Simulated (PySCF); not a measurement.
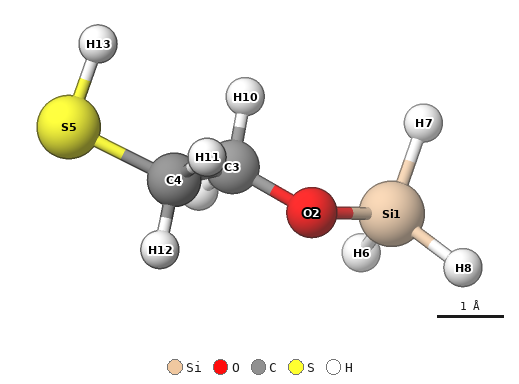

Figure 1. The input geometry (ball-and-stick view, seen at a tilt; atoms are numbered from 1 in the order of the input). Bond lengths as drawn: C–C 1.51 Å, C–H 1.09 to 1.10 Å, C–O 1.41 Å, C–S 1.81 Å, H–S 1.34 Å, H–Si 1.48 to 1.49 Å and O–Si 1.64 Å.

**Energy and gradient calculation, with input and output: C$_{2}$H$_{8}$OSSi (part 1 of 2)**

C$_{2}$H$_{8}$OSSi, SMILES [SiH3]OCCS, computed with MP2/def2-SVPD, RHF (PySCF 2.14.0).

The geometry comes from this level: PBE0-D4/def2-TZVP. Figures and captions count atoms from 1; the log counts them from 0 in places.

### Input file (input.py)
```python
# [SiH3]OCCS
from pyscf import gto, scf, mp

molecule = gto.M(
    atom='''
Si    -3.548339    -0.645719     2.629365
O     -1.189205    -1.333769     0.726222
C      0.576555     0.491140    -0.091841
C      2.477620    -0.782536    -1.802988
S      4.903272     1.358146    -2.889013
H     -2.594594     0.355269     5.080718
H     -5.217534     1.306179     1.476632
H     -4.962043    -3.026396     3.029042
H      1.558268     1.348131     1.520474
H     -0.383425     2.016527    -1.121930
H      1.532946    -1.677321    -3.401318
H      3.471805    -2.261246    -0.761938
H      3.413223     2.786212    -4.365645
''',
    verbose=4,
    unit='bohr',
    max_memory=1860,
    basis='def2-svpd',
)

mf = scf.RHF(molecule)
mf.conv_tol = 1e-10
mf.kernel()
if not mf.converged:
    mf = mf.newton().run(mf.mo_coeff, mf.mo_occ)

pt = mp.MP2(mf, frozen=13).run()
e_tot = pt.e_tot
print(f'total energy: {e_tot:.8f} hartree')
grad = pt.nuc_grad_method().kernel()
mf.analyze()
```

Command:
```bash
OMP_NUM_THREADS=1 python input.py
```

### Output
```
PySCF version 2.14.0

[INPUT] num. atoms = 13
[INPUT] num. electrons = 58
[INPUT] charge = 0
[INPUT] spin (= nelec alpha-beta = 2S) = 0
[INPUT] symmetry False subgroup None
[INPUT] Mole.unit = bohr
[INPUT] Symbol           X                Y                Z      unit          X                Y                Z       unit  Magmom
[INPUT]  1 Si    -1.877700135419  -0.341699779458   1.391400037191 AA   -3.548339000000  -0.645719000000   2.629365000000 Bohr   0.0
[INPUT]  2 O     -0.629300185112  -0.705800159432   0.384300132469 AA   -1.189205000000  -1.333769000000   0.726222000000 Bohr   0.0
[INPUT]  3 C      0.305099766842   0.259900095371  -0.048600164228 AA    0.576555000000   0.491140000000  -0.091841000000 Bohr   0.0
[INPUT]  4 C      1.311100041320  -0.414100217924  -0.954100161162 AA    2.477620000000  -0.782536000000  -1.802988000000 Bohr   0.0
[INPUT]  5 S      2.594699801342   0.718699912302  -1.528799841652 AA    4.903272000000   1.358146000000  -2.889013000000 Bohr   0.0
[INPUT]  6 H     -1.373000016390   0.188000258546   2.688600180711 AA   -2.594594000000   0.355269000000   5.080718000000 Bohr   0.0
[INPUT]  7 H     -2.761000090000   0.691200160182   0.781400003315 AA   -5.217534000000   1.306179000000   1.476632000000 Bohr   0.0
[INPUT]  8 H     -2.625800075205  -1.601499794419   1.602899997320 AA   -4.962043000000  -3.026396000000   3.029042000000 Bohr   0.0
[INPUT]  9 H      0.824599914106   0.713400202535   0.804600190596 AA    1.558268000000   1.348131000000   1.520474000000 Bohr   0.0
[INPUT] 10 H     -0.202899772097   1.067100133605  -0.593699788247 AA   -0.383425000000   2.016527000000  -1.121930000000 Bohr   0.0
[INPUT] 11 H      0.811200088771  -0.887600048598  -1.799899972692 AA    1.532946000000  -1.677321000000  -3.401318000000 Bohr   0.0
[INPUT] 12 H      1.837200086758  -1.196599851484  -0.403200225734 AA    3.471805000000  -2.261246000000  -0.761938000000 Bohr   0.0
[INPUT] 13 H      1.806199827388   1.474399895192  -2.310199844967 AA    3.413223000000   2.786212000000  -4.365645000000 Bohr   0.0

nuclear repulsion = 281.072140475779
number of shells = 78
number of NR pGTOs = 260
number of NR cGTOs = 178
basis = def2-svpd
ecp = {}

******** <class 'pyscf.scf.hf.RHF'> ********
method = RHF
initial guess = minao
damping factor = 0
level_shift factor = 0
DIIS = <class 'pyscf.scf.diis.CDIIS'>
diis_start_cycle = 1
diis_space = 8
diis_damp = 0
SCF conv_tol = 1e-10
SCF conv_tol_grad = None
SCF max_cycles = 50
direct_scf = True
direct_scf_tol = 1e-13
Set gradient conv threshold to 1e-05
Initial guess from minao.
init E= -841.837754065856
  HOMO = -0.278474877981715  LUMO = 0.0416655086630326  gap/eV = 8.71146
cycle= 1 E= -841.324686675409  delta_E= 0.513  |g|= 0.593  |ddm|= 3.98
  HOMO = -0.36776290963337  LUMO = 0.0735480922432146  gap/eV = 12.00868
cycle= 2 E= -841.402795030639  delta_E= -0.0781  |g|= 0.332  |ddm|=  1.2
  HOMO = -0.363401408376822  LUMO = 0.0825311032898379  gap/eV = 12.13444
cycle= 3 E= -841.425255598417  delta_E= -0.0225  |g|= 0.0682  |ddm|= 0.452
  HOMO = -0.364955081132518  LUMO = 0.0847726398928751  gap/eV = 12.23771
cycle= 4 E= -841.426833095212  delta_E= -0.00158  |g|= 0.0157  |ddm|= 0.187
  HOMO = -0.364694720364445  LUMO = 0.0842108321601209  gap/eV = 12.21534
cycle= 5 E= -841.426929975142  delta_E= -9.69e-05  |g|= 0.00464  |ddm|= 0.0393
  HOMO = -0.365011387173544  LUMO = 0.0842441742558258  gap/eV = 12.22487
cycle= 6 E= -841.426940651217  delta_E= -1.07e-05  |g|= 0.00139  |ddm|= 0.0146
  HOMO = -0.365161287246371  LUMO = 0.0842606727225474  gap/eV = 12.22939
cycle= 7 E= -841.426942135376  delta_E= -1.48e-06  |g|= 0.000389  |ddm|= 0.00524
  HOMO = -0.365175865197269  LUMO = 0.0842608899367754  gap/eV = 12.22980
cycle= 8 E= -841.426942251923  delta_E= -1.17e-07  |g|= 0.000106  |ddm|= 0.00167
  HOMO = -0.365194878021765  LUMO = 0.0842627169999406  gap/eV = 12.23036
cycle= 9 E= -841.426942259715  delta_E= -7.79e-09  |g|= 3.27e-05  |ddm|= 0.000396
  HOMO = -0.365195813419555  LUMO = 0.0842631798796516  gap/eV = 12.23040
cycle= 10 E= -841.426942260418  delta_E= -7.03e-10  |g|= 8.03e-06  |ddm|= 0.000128
  HOMO = -0.365196240368734  LUMO = 0.0842631379035077  gap/eV = 12.23041
cycle= 11 E= -841.426942260468  delta_E= -4.96e-11  |g|= 2.37e-06  |ddm|= 3.13e-05
  HOMO = -0.365196464242402  LUMO = 0.0842632073223064  gap/eV = 12.23042
```

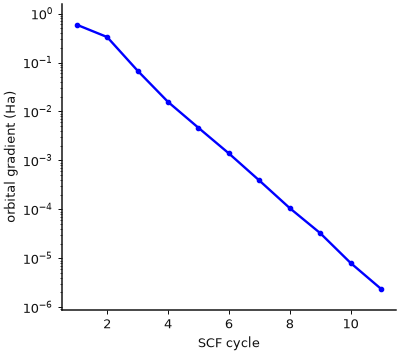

Figure 2. Convergence of the self-consistent field: orbital gradient against the SCF cycle. The residual falls at every step.

```
Extra cycle  E= -841.426942260473  delta_E= -5e-12  |g|= 1.02e-06  |ddm|= 6.74e-06
converged SCF energy = -841.426942260473

******** <class 'pyscf.mp.mp2.RMP2'> ********
nocc = 16, nmo = 165
frozen orbitals 13
E(RMP2) = -842.165578612554  E_corr = -0.738636352080835
E(SCS-RMP2) = -842.165209213062  E_corr = -0.73826695258937
E_corr(same-spin) = -0.170880772970344
E_corr(oppo-spin) = -0.567755579110491
total energy: -842.16557861 hartree
--------------- RMP2 gradients ---------------
         x                y                z
0 Si     0.0213850569    -0.0044073009    -0.0167789205
1 O    -0.0151019686     0.0095850635     0.0135349914
2 C    -0.0019462715    -0.0012052498     0.0011530226
3 C     0.0018593647     0.0017671795    -0.0008818090
4 S    -0.0068102465    -0.0051208622     0.0022348936
5 H     0.0001469492     0.0000873564     0.0008742486
6 H    -0.0007213007     0.0004056231    -0.0003310973
7 H    -0.0003686122    -0.0009571182     0.0000090968
8 H    -0.0021962840    -0.0017537028    -0.0036220136
9 H     0.0020936699    -0.0033203357     0.0023628290
10 H     0.0028183093     0.0018751613     0.0036364663
11 H    -0.0017861710     0.0033160022    -0.0027689350
12 H     0.0006275045    -0.0002718163     0.0005772271
----------------------------------------------
**** SCF Summaries ****
Total Energy =                        -841.426942260472742
Nuclear Repulsion Energy =             281.072140475778554
One-electron Energy =                -1720.074684156486001
Two-electron Energy =                  597.575601420234648
Two-electron Coulomb Energy =          664.482587520283232
DFT Exchange-Correlation Energy =      -66.906986100048584
HOMO-LUMO gap [eV] =                    12.230420623369696
**** MO energy ****
MO #1   energy= -91.9322430452441  occ= 2
MO #2   energy= -68.7904234172649  occ= 2
MO #3   energy= -20.5627010283293  occ= 2
MO #4   energy= -11.3043483564683  occ= 2
MO #5   energy= -11.2702402539689  occ= 2
MO #6   energy= -8.96344780915646  occ= 2
MO #7   energy= -6.65159952128116  occ= 2
MO #8   energy= -6.65033163741845  occ= 2
MO #9   energy= -6.64825864516383  occ= 2
MO #10  energy= -6.15280952615564  occ= 2
MO #11  energy= -4.2644295968873   occ= 2
MO #12  energy= -4.2633870164378   occ= 2
MO #13  energy= -4.26321241147848  occ= 2
MO #14  energy= -1.35310920510495  occ= 2
MO #15  energy= -1.0709876212045   occ= 2
MO #16  energy= -0.935970322054221 occ= 2
MO #17  energy= -0.827699983100908 occ= 2
MO #18  energy= -0.745558214847665 occ= 2
MO #19  energy= -0.68237604943312  occ= 2
MO #20  energy= -0.629905496520365 occ= 2
MO #21  energy= -0.619848387649701 occ= 2
MO #22  energy= -0.589528731788998 occ= 2
MO #23  energy= -0.531909311868431 occ= 2
MO #24  energy= -0.514355567790024 occ= 2
MO #25  energy= -0.497884904727726 occ= 2
MO #26  energy= -0.472533875639115 occ= 2
MO #27  energy= -0.46085584873626  occ= 2
MO #28  energy= -0.446590923691859 occ= 2
MO #29  energy= -0.365196464242402 occ= 2
MO #30  energy= 0.0842632073223064 occ= 0
MO #31  energy= 0.0881284756414251 occ= 0
MO #32  energy= 0.0962957153972397 occ= 0
MO #33  energy= 0.106122416347071  occ= 0
MO #34  energy= 0.110268995150012  occ= 0
MO #35  energy= 0.121077572800532  occ= 0
MO #36  energy= 0.14199652840014   occ= 0
MO #37  energy= 0.148626767768161  occ= 0
MO #38  energy= 0.164021198722348  occ= 0
MO #39  energy= 0.173747496651433  occ= 0
MO #40  energy= 0.184921993291374  occ= 0
MO #41  energy= 0.197155540630211  occ= 0
MO #42  energy= 0.203050899672215  occ= 0
MO #43  energy= 0.20736765587153   occ= 0
MO #44  energy= 0.211890716774215  occ= 0
MO #45  energy= 0.218242227998627  occ= 0
MO #46  energy= 0.231052824005503  occ= 0
MO #47  energy= 0.253156552867106  occ= 0
MO #48  energy= 0.258454546689682  occ= 0
MO #49  energy= 0.265698582510415  occ= 0
MO #50  energy= 0.276979011781798  occ= 0
MO #51  energy= 0.285669516814778  occ= 0
MO #52  energy= 0.293748491875866  occ= 0
MO #53  energy= 0.309517814241377  occ= 0
MO #54  energy= 0.321758000589734  occ= 0
MO #55  energy= 0.335904882727443  occ= 0
MO #56  energy= 0.345801115160659  occ= 0
MO #57  energy= 0.349441361758687  occ= 0
MO #58  energy= 0.358406115991198  occ= 0
MO #59  energy= 0.375060261581116  occ= 0
MO #60  energy= 0.38143602614863   occ= 0
MO #61  energy= 0.390062831547703  occ= 0
MO #62  energy= 0.394989820124847  occ= 0
MO #63  energy= 0.399293304012277  occ= 0
MO #64  energy= 0.405519481251962  occ= 0
MO #65  energy= 0.418630432045443  occ= 0
MO #66  energy= 0.435111102480422  occ= 0
MO #67  energy= 0.445260296340379  occ= 0
MO #68  energy= 0.448556345145803  occ= 0
MO #69  energy= 0.455855905974592  occ= 0
MO #70  energy= 0.469156545635768  occ= 0
MO #71  energy= 0.472938052220001  occ= 0
MO #72  energy= 0.477274052406816  occ= 0
MO #73  energy= 0.480488723726501  occ= 0
MO #74  energy= 0.483072595951193  occ= 0
MO #75  energy= 0.496358311203481  occ= 0
MO #76  energy= 0.500519618994366  occ= 0
MO #77  energy= 0.505681253609911  occ= 0
MO #78  energy= 0.509257741004406  occ= 0
MO #79  energy= 0.515390542148168  occ= 0
MO #80  energy= 0.529881272658235  occ= 0
MO #81  energy= 0.532113598390655  occ= 0
MO #82  energy= 0.543859731476597  occ= 0
MO #83  energy= 0.552106271465931  occ= 0
MO #84  energy= 0.560095503345946  occ= 0
MO #85  energy= 0.577033576237891  occ= 0
MO #86  energy= 0.583733300222338  occ= 0
MO #87  energy= 0.60455087882425   occ= 0
MO #88  energy= 0.613210969667756  occ= 0
MO #89  energy= 0.622726998066771  occ= 0
MO #90  energy= 0.630377926490523  occ= 0
MO #91  energy= 0.665468838355151  occ= 0
MO #92  energy= 0.668834924758809  occ= 0
MO #93  energy= 0.673846124834987  occ= 0
MO #94  energy= 0.679724294305483  occ= 0
MO #95  energy= 0.701021807428521  occ= 0
MO #96  energy= 0.726141343607363  occ= 0
MO #97  energy= 0.733555016284571  occ= 0
MO #98  energy= 0.771808796621547  occ= 0
MO #99  energy= 0.781120077241591  occ= 0
MO #100 energy= 0.792585108869417  occ= 0
MO #101 energy= 0.812259906801051  occ= 0
MO #102 energy= 0.82958909813447   occ= 0
MO #103 energy= 0.879374998205563  occ= 0
MO #104 energy= 0.891935696916193  occ= 0
MO #105 energy= 0.955441752453851  occ= 0
MO #106 energy= 0.973726983763501  occ= 0
MO #107 energy= 0.986941937848347  occ= 0
MO #108 energy= 1.0243892895431    occ= 0
MO #109 energy= 1.05117957064781   occ= 0
MO #110 energy= 1.07201777113063   occ= 0
MO #111 energy= 1.08569189500452   occ= 0
MO #112 energy= 1.0919501728026    occ= 0
MO #113 energy= 1.10925918559352   occ= 0
MO #114 energy= 1.12830572533907   occ= 0
MO #115 energy= 1.1636820402997    occ= 0
MO #116 energy= 1.17435831200461   occ= 0
MO #117 energy= 1.19481645220131   occ= 0
MO #118 energy= 1.19968918153924   occ= 0
MO #119 energy= 1.21510719767162   occ= 0
MO #120 energy= 1.24486325514032   occ= 0
MO #121 energy= 1.26033904944548   occ= 0
```

Timing: the PySCF run behind this (13 atoms in its input) took 5 min (wall time) on one thread of Intel Xeon at 2.5 GHz (Skylake/Cascade Lake). The host was shared, so the time is rough.
